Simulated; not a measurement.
**Run report: MgHO, geometry relaxation (part 1 of 3)**

MgHO (slab, 3 atoms in the cell), computed with DFT PBE+D3(BJ), scalar-relativistic, plane waves, PAW, PAW set soft_1, spin-polarised.

The input holds or restrains some coordinates. Forces given for the steps count only the free coordinates.

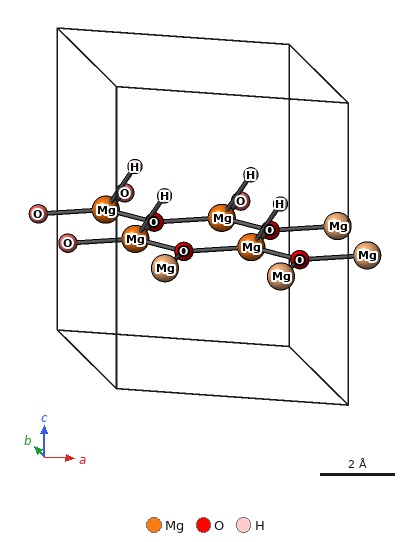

Fig. 1: The structure as given in the input (ball-and-stick view of the 2 × 2 repeat of the cell, with the vacuum cut short, seen slightly off an axis; neighbours outside the cell are drawn fainter). An atom can appear more than once, as a periodic image.

**The input**
```yaml
crystal:
  lattice:
    - [3.2945171183, 0.0, 0.0]
    - [-1.6472585592, 2.8531355176, 0.0]
    - [0.0, 0.0, 15.5]
  atoms:
    - { symbol: Mg, position: [0.3333333333, 0.6666666667, 0.2580645161] }
    - { symbol: O, position: [0.6666666667, 0.3333333333, 0.2580645161] }
    - { symbol: H, position: [0.5, 1.3333333333, 0.3569276425], spin: 1.0 }
basis:
  ecutwfc: 420
kpoints:
  mp_grid: { grid: [9, 9, 1] }
hamiltonian:
  xc: pbe
  pseudopotentials: { kind: paw, paw: { folder: soft_1 } }
  dispersion: d3bj
scf:
  occupations: { method: gaussian, width: 0.05 }
output:
  forces: true
  eigenvalues: true
  populations: true
magnetization:
  spin_polarized: true
relax:
  adjacent_minimum: "off"
  f_tol: 0.025
  max_steps: 16
  constraints: [{ sites: [0, 1] }, { sites: [2], fix: xy }]
efield:
  axis: 3
  dipole_correction: true
  ramp_width: 0.04
```

Command:
```bash
dft run input.yaml --threads 1 --pin off --max-ram 3072MiB --backend cpu --events-out ev --progress --plain --runs-dir out
```

**Log**
```
Engine: dft, aarch64-unknown-linux-gnu
Pseudopotentials: kind: paw
Pseudopotential: Mg, paw, valence charge 10, recommended cutoff 420 eV (normal), [file]
Pseudopotential: O, paw, valence charge 6, recommended cutoff 420 eV (normal), [file]
Pseudopotential: H, paw, valence charge 1, recommended cutoff 420 eV (normal), [file]
Functional definition: PBE
  parameter kappa = 0.804
  parameter beta = 0.06672455060314922
  exchange = pbe_x(kappa = kappa, mu = beta*pi^2/3)
  correlation = pbe_c(beta = beta)
Crystal: 3 atoms, lattice volume = 145.695 Å³
Basis set: ecut = 420 eV, 2907 PW (Γ), exchange–correlation on 48×48×216 points (8 copies of the dense FFT grid, shifted against one another)
Bands: 13, of which v1, the nominal top of the filled ones, is band 9 counted from 1 (8 counted from 0)
Symmetry: 1 space group operations
k-points: 41 of 81 (time reversal used)
Non-local potential: Mg, projectors of the file, l = 0: 3, l = 1: 2, l = 2: 1
Non-local potential: O, projectors of the file, l = 0: 2, l = 1: 2, l = 2: 1
Non-local potential: H, projectors of the file, l = 0: 2, l = 1: 1
PAW form: soft (Blöchl's): semilocal exchange-correlation on the pseudo side does not see the compensation charge
PAW one-centre angular grid: Mg, 110 points (default); XC on 64 Gauss nodes
PAW one-centre angular grid: O, 110 points (default); XC on 64 Gauss nodes
PAW one-centre angular grid: H, 110 points (default); XC on 64 Gauss nodes
Initial density: superposition of atomic densities (neutral atoms: chi_scale 0, normalization atom)
Starting moments: Σ|m| = 1 μB on 1 of 3 sites
Initial wavefunctions: pseudopotential atomic-orbital guess
Functional: x = pbe(κ = 0.804, μ = 0.2195149727645171), c = pbe(β = 0.06672455060314922)
SCF iter   1: F=—  HF=-2509.757501 eV  |F-HF|=—  |Δ(HF+E_count)|=         —  Δρ=4.21e-2 (↑4.21e-2 ↓3.48e-2)  dr2=1.01e1  dr2_m=4.58e-2  M=1.000 μB ∫|m|=1.003 μB  β_m=0.30  ethr=3.10e-3  p=0.000 e·Å  D=4.86e-6 V/Å  ΔV_dip=-0.00 eV  dr2_dipole=6.29e-3  V_vac-E_F(+/−)=6.78/6.78 eV  ⟨swp⟩=6.6  Hψ=7267  notcnv=0
efield: sawtooth ramp at fractional position 0.7875 (placed from the atoms, in the widest stretch of the axis that holds none; the zero of the levels goes with the place), width 0.0400; the density the first Hamiltonian is built on has a dipole p = 0.000 e·Å; the dipole correction subtracts the counter field D = 4.86e-6 V/Å, which shifts the + side's vacuum level by -0.00 eV against the − side's; the planar-averaged density in the ramp window peaks in size at 5.3e-6 e/Å³
preconditioner: auto → none  [insulator: Δε(μ)=0.502 eV  Ē_g=12.316 eV  σ=0.050 eV  W_gap=1.00  n_scr=8 (ndim 8)  ℏωp=8.1 eV  f_vac=0.662  D(μ)=0.00/eV (n_scr^D=0)  ε∞_Penn≈1.4]
SCF iter   2: F=—  HF=-2507.025891 eV  |F-HF|=—  |Δ(HF+E_count)|=    2.73e0  Δρ=1.46e-2 (↑9.41e-3 ↓1.46e-2)  dr2=4.45e-1  dr2_m=6.20e-2  M=0.975 μB ∫|m|=0.982 μB  β_m=0.30  ethr=3.10e-3  p=-0.030 e·Å  D=-3.75e-2 V/Å  ΔV_dip=0.58 eV  dr2_dipole=2.16e-2  V_vac-E_F(+/−)=5.04/4.46 eV  ⟨swp⟩=3.1  Hψ=2861  notcnv=0  defer=41  κ⁻¹=1.0e0(r=1)
SCF iter   3: F=—  HF=-2507.017559 eV  |F-HF|=—  |Δ(HF+E_count)|=   8.33e-3  Δρ=1.06e-2 (↑6.52e-3 ↓1.06e-2)  dr2=1.62e-1  dr2_m=3.34e-2  M=0.927 μB ∫|m|=0.937 μB  β_m=0.30  ethr=2.62e-3  p=-0.088 e·Å  D=-1.09e-1 V/Å  ΔV_dip=1.69 eV  dr2_dipole=8.41e-4  V_vac-E_F(+/−)=5.10/3.41 eV  ⟨swp⟩=2.6  Hψ=1950  notcnv=0  defer=37  κ⁻¹=1.2e-2(r=2)
SCF iter   4: F=—  HF=-2507.034992 eV  |F-HF|=—  |Δ(HF+E_count)|=   1.74e-2  Δρ=5.59e-3 (↑4.23e-3 ↓5.59e-3)  dr2=2.28e-2  dr2_m=2.29e-2  M=0.839 μB ∫|m|=0.855 μB  β_m=0.30  ethr=9.54e-4  p=-0.108 e·Å  D=-1.34e-1 V/Å  ΔV_dip=2.08 eV  dr2_dipole=1.44e-4  V_vac-E_F(+/−)=5.05/2.97 eV  ⟨swp⟩=2.9  Hψ=1797  notcnv=0  defer=37  κ⁻¹=1.6e-3(r=3)
SCF iter   5: F=—  HF=-2507.059873 eV  |F-HF|=—  |Δ(HF+E_count)|=   2.49e-2  Δρ=3.82e-3 (↑3.44e-3 ↓3.82e-3)  dr2=3.90e-3  dr2_m=1.71e-2  M=0.829 μB ∫|m|=0.847 μB  β_m=0.30  ethr=1.34e-4  p=-0.103 e·Å  D=-1.28e-1 V/Å  ΔV_dip=1.99 eV  dr2_dipole=9.07e-4  V_vac-E_F(+/−)=4.97/2.98 eV  ⟨swp⟩=2.7  Hψ=1871  notcnv=0  defer=37  κ⁻¹=5.8e-5(r=4)
SCF iter   6: F=—  HF=-2507.073574 eV  |F-HF|=—  |Δ(HF+E_count)|=   1.37e-2  Δρ=2.91e-3 (↑2.91e-3 ↓2.76e-3)  dr2=1.08e-3  dr2_m=1.04e-2  M=0.827 μB ∫|m|=0.846 μB  β_m=0.30  ethr=2.30e-5  p=-0.120 e·Å  D=-1.49e-1 V/Å  ΔV_dip=2.30 eV  dr2_dipole=9.70e-5  V_vac-E_F(+/−)=5.07/2.76 eV  ⟨swp⟩=2.9  Hψ=1815  notcnv=0  defer=37  κ⁻¹=2.5e-5(r=5)
SCF iter   7: F=—  HF=-2507.081590 eV  |F-HF|=—  |Δ(HF+E_count)|=   8.02e-3  Δρ=2.39e-3 (↑2.16e-3 ↓2.39e-3)  dr2=2.42e-4  dr2_m=6.88e-3  M=0.827 μB ∫|m|=0.847 μB  β_m=0.30  ethr=6.33e-6  p=-0.117 e·Å  D=-1.46e-1 V/Å  ΔV_dip=2.26 eV  dr2_dipole=3.41e-5  V_vac-E_F(+/−)=5.12/2.86 eV  ⟨swp⟩=2.1  Hψ=1904  notcnv=0  defer=37  κ⁻¹=2.1e-6(r=6)
SCF iter   8: F=—  HF=-2507.086333 eV  |F-HF|=—  |Δ(HF+E_count)|=   4.74e-3  Δρ=1.90e-3 (↑1.75e-3 ↓1.90e-3)  dr2=1.32e-4  dr2_m=4.44e-3  M=0.827 μB ∫|m|=0.848 μB  β_m=0.30  ethr=1.42e-6  p=-0.119 e·Å  D=-1.48e-1 V/Å  ΔV_dip=2.29 eV  dr2_dipole=2.10e-5  V_vac-E_F(+/−)=5.12/2.83 eV  ⟨swp⟩=2.0  Hψ=1540  notcnv=0  defer=37  κ⁻¹=3.9e-7(r=7)
SCF iter   9: F=—  HF=-2507.089255 eV  |F-HF|=—  |Δ(HF+E_count)|=   2.92e-3  Δρ=1.51e-3 (↑1.41e-3 ↓1.51e-3)  dr2=5.83e-5  dr2_m=2.84e-3  M=0.827 μB ∫|m|=0.849 μB  β_m=1.20  ethr=7.79e-7  p=-0.121 e·Å  D=-1.50e-1 V/Å  ΔV_dip=2.32 eV  dr2_dipole=1.02e-5  V_vac-E_F(+/−)=5.13/2.81 eV  ⟨swp⟩=2.0  Hψ=1657  notcnv=0  defer=37
Mixer restart at iter 9: flushing history
spin-set hold released at iteration 9 (site moments contracting): the magnetisation degrees of freedom join the quasi-Newton model from the next iteration; the mixer history was flushed
SCF iter  10: F=—  HF=-2507.093356 eV  |F-HF|=—  |Δ(HF+E_count)|=   4.10e-3  Δρ=6.02e-4 (↑1.58e-4 ↓6.02e-4)  dr2=8.73e-4  dr2_m=1.40e-4  M=0.827 μB ∫|m|=0.852 μB  β_m=1.20  ethr=3.43e-7  p=-0.122 e·Å  D=-1.51e-1 V/Å  ΔV_dip=2.35 eV  dr2_dipole=1.36e-4  V_vac-E_F(+/−)=5.11/2.77 eV  ⟨swp⟩=3.3  Hψ=2146  notcnv=0  defer=37  κ⁻¹=1.0e0(r=1)
density mixer auto → broyden: no gap read (density of states about μ 0.70 of a free-electron gas's, 8 screened modes)
SCF iter  11: F=—  HF=-2507.093419 eV  |F-HF|=—  |Δ(HF+E_count)|=   6.31e-5  Δρ=1.79e-4 (↑1.79e-4 ↓1.64e-4)  dr2=7.76e-5  dr2_m=3.75e-6  M=0.827 μB ∫|m|=0.852 μB  β_m=1.20  ethr=3.43e-7  p=-0.126 e·Å  D=-1.56e-1 V/Å  ΔV_dip=2.42 eV  dr2_dipole=8.45e-7  V_vac-E_F(+/−)=5.14/2.72 eV  ⟨swp⟩=2.9  Hψ=1954  notcnv=0  defer=36  κ⁻¹=3.3e-1(r=2)
SCF iter  12: F=—  HF=-2507.093676 eV  |F-HF|=—  |Δ(HF+E_count)|=   2.56e-4  Δρ=1.14e-4 (↑1.08e-4 ↓1.14e-4)  dr2=3.05e-5  dr2_m=1.13e-6  M=0.827 μB ∫|m|=0.852 μB  β_m=1.20  ethr=3.43e-7  p=-0.126 e·Å  D=-1.56e-1 V/Å  ΔV_dip=2.42 eV  dr2_dipole=1.17e-7  V_vac-E_F(+/−)=5.14/2.72 eV  ⟨swp⟩=2.0  Hψ=1400  notcnv=0  defer=36  κ⁻¹=4.4e-3(r=3)
SCF iter  13: F=—  HF=-2507.093920 eV  |F-HF|=—  |Δ(HF+E_count)|=   2.45e-4  Δρ=2.86e-5 (↑2.60e-5 ↓2.86e-5)  dr2=2.12e-6  dr2_m=7.72e-8  M=0.827 μB ∫|m|=0.852 μB  β_m=1.20  ethr=9.19e-8  p=-0.126 e·Å  D=-1.57e-1 V/Å  ΔV_dip=2.43 eV  dr2_dipole=3.28e-11  V_vac-E_F(+/−)=5.15/2.72 eV  ⟨swp⟩=10.4  Hψ=6696  notcnv=0  κ⁻¹=5.8e-4(r=4)
SCF iter  14: F=-2507.093954 eV  HF=-2507.093948 eV  |F-HF|=5.42e-6  |Δ(HF+E_count)|=   2.80e-5  Δρ=1.17e-5 (↑1.11e-5 ↓1.17e-5)  dr2=3.90e-7  dr2_m=2.77e-8  M=0.827 μB ∫|m|=0.852 μB  ethr=1.25e-8  p=-0.126 e·Å  D=-1.57e-1 V/Å  ΔV_dip=2.43 eV  dr2_dipole=5.67e-9  V_vac-E_F(+/−)=5.15/2.72 eV  ⟨swp⟩=3.6  Hψ=4269  notcnv=0
SCF 1 converged in 14 iterations: F = -2507.093954 eV  dr2 = 3.90e-7
  greatest PAW one-centre occupation: 1.000 electrons in one spin orbital (limit 2), on the Mg atom at site 0 (counted from 0), in its partial waves of l = 1
relax step   1: F+E_penalty+E_count = -2507.09395368 eV  Δ(F+E_penalty+E_count) = +0.000e0 eV  max|allowed force component| = 2.467e-1 eV/Å  Δτ_max = 0.0000 Å  (14 SCF iters, dr2 threshold 1.56e-5 eV, accepted)
Initial density: handed on by an earlier stage of this run
Starting moments: Σ|m| = 1 μB on 1 of 3 sites; this step starts from the density that it was given
Initial wavefunctions: those handed on with the density
iter 1 solved again at ethr=4.31e-6 eV; its pass at ethr=3.10e-3 eV (dr2=7.32e-4 eV) is discarded
SCF iter   1: F=—  HF=-2507.100904 eV  |F-HF|=—  |Δ(HF+E_count)|=         —  Δρ=8.97e-4 (↑5.24e-4 ↓8.97e-4)  dr2=7.45e-4  dr2_m=5.65e-4  M=0.827 μB ∫|m|=0.856 μB  β_m=1.20  ethr=4.31e-6  p=-0.126 e·Å  D=-1.57e-1 V/Å  ΔV_dip=2.43 eV  dr2_dipole=1.76e-5  V_vac-E_F(+/−)=5.30/2.87 eV  ⟨swp⟩=1.9  Hψ=4526  notcnv=0  defer=34
efield: sawtooth ramp at fractional position 0.7875 (handed on by an earlier solve), width 0.0400; the density the first Hamiltonian is built on has a dipole p = -0.126 e·Å; the dipole correction subtracts the counter field D = -1.57e-1 V/Å, which shifts the + side's vacuum level by +2.43 eV against the − side's; the planar-averaged density in the ramp window peaks in size at 7.5e-6 e/Å³
preconditioner: auto → LDOS  [metal: Δε(μ)=0.018 eV  Ē_g=8.996 eV  σ=0.050 eV  W_gap=0.20  n_scr=8 (ndim 8)  ℏωp=8.1 eV  f_vac=0.686  D(μ)=1.06/eV (n_scr^D=4)]
spin=Collinear: LDOS preconditioning applied to the charge; magnetization (m = ρ↑ − ρ↓) channel mixes plain (no charge-response kernel on spin).
SCF iter   2: F=—  HF=-2507.102986 eV  |F-HF|=—  |Δ(HF+E_count)|=   2.08e-3  Δρ=2.75e-4 (↑2.66e-4 ↓2.75e-4)  dr2=4.75e-4  dr2_m=2.32e-6  M=0.827 μB ∫|m|=0.854 μB  β_m=0.31  ethr=4.31e-6  p=-0.127 e·Å  D=-1.57e-1 V/Å  ΔV_dip=2.44 eV  dr2_dipole=1.62e-5  V_vac-E_F(+/−)=5.29/2.85 eV  ⟨swp⟩=2.0  Hψ=1704  notcnv=0  defer=34
density mixer auto → msr1: a metal under ldos (density of states about μ 0.69 of a free-electron gas's, 8 screened modes)
SCF iter   3: F=—  HF=-2507.102961 eV  |F-HF|=—  |Δ(HF+E_count)|=   2.58e-5  Δρ=2.38e-4 (↑2.38e-4 ↓1.98e-4)  dr2=2.95e-4  dr2_m=6.80e-6  M=0.827 μB ∫|m|=0.854 μB  β_m=0.66  ethr=2.79e-6  p=-0.127 e·Å  D=-1.58e-1 V/Å  ΔV_dip=2.44 eV  dr2_dipole=1.49e-5  V_vac-E_F(+/−)=5.29/2.84 eV  ⟨swp⟩=1.4  Hψ=1094  notcnv=0  defer=36
SCF iter   4: F=—  HF=-2507.102951 eV  |F-HF|=—  |Δ(HF+E_count)|=   1.00e-5  Δρ=8.06e-5 (↑8.06e-5 ↓5.56e-5)  dr2=3.34e-5  dr2_m=3.85e-7  M=0.827 μB ∫|m|=0.854 μB  β_m=0.81  ethr=1.73e-6  p=-0.127 e·Å  D=-1.58e-1 V/Å  ΔV_dip=2.44 eV  dr2_dipole=4.39e-6  V_vac-E_F(+/−)=5.27/2.83 eV  ⟨swp⟩=1.8  Hψ=1107  notcnv=0  defer=36
SCF iter   5: F=—  HF=-2507.102975 eV  |F-HF|=—  |Δ(HF+E_count)|=   2.48e-5  Δρ=3.20e-5 (↑3.20e-5 ↓2.71e-5)  dr2=4.72e-6  dr2_m=1.41e-7  M=0.827 μB ∫|m|=0.854 μB  β_m=0.81  ethr=1.97e-7  p=-0.126 e·Å  D=-1.57e-1 V/Å  ΔV_dip=2.43 eV  dr2_dipole=5.56e-7  V_vac-E_F(+/−)=5.27/2.83 eV  ⟨swp⟩=2.0  Hψ=1472  notcnv=0  defer=36
iter 6 did not close the SCF: its close was put off until two iterations running show no level that it waits for move by more than its bar (scf_convergence_deferred on its scf_iter line)
SCF iter   6: F=-2507.102980 eV  HF=-2507.102979 eV  |F-HF|=5.98e-7  |Δ(HF+E_count)|=   3.73e-6  Δρ=1.57e-5 (↑1.57e-5 ↓1.43e-5)  dr2=1.11e-6  dr2_m=2.86e-8  M=0.827 μB ∫|m|=0.854 μB  β_m=0.88  ethr=2.24e-8  p=-0.126 e·Å  D=-1.57e-1 V/Å  ΔV_dip=2.43 eV  dr2_dipole=1.48e-8  V_vac-E_F(+/−)=5.27/2.83 eV  ⟨swp⟩=8.5  Hψ=5331  notcnv=0
SCF iter   7: F=-2507.102980 eV  HF=-2507.102980 eV  |F-HF|=1.30e-7  |Δ(HF+E_count)|=   9.42e-7  Δρ=6.15e-6 (↑3.57e-6 ↓6.15e-6)  dr2=1.49e-7  dr2_m=3.65e-9  M=0.827 μB ∫|m|=0.854 μB  ethr=6.54e-9  p=-0.126 e·Å  D=-1.57e-1 V/Å  ΔV_dip=2.43 eV  dr2_dipole=1.01e-8  V_vac-E_F(+/−)=5.27/2.83 eV  ⟨swp⟩=4.4  Hψ=4328  notcnv=0
SCF 2 converged in 7 iterations: F = -2507.102980 eV  dr2 = 1.49e-7
relax step   2: F+E_penalty+E_count = -2507.10298023 eV  Δ(F+E_penalty+E_count) = -9.027e-3 eV  max|allowed force component| = 1.960e-1 eV/Å  Δτ_max = 0.0407 Å  (7 SCF iters, dr2 threshold 3.80e-6 eV, accepted)
```

A run of the PBE+D3(BJ) relaxation behind this (3 atoms in its input) took 1.7 min on one thread of Arm Neoverse V1, with a peak memory of 0.5 GiB. The host was shared, so the time is rough. The program was a development build.
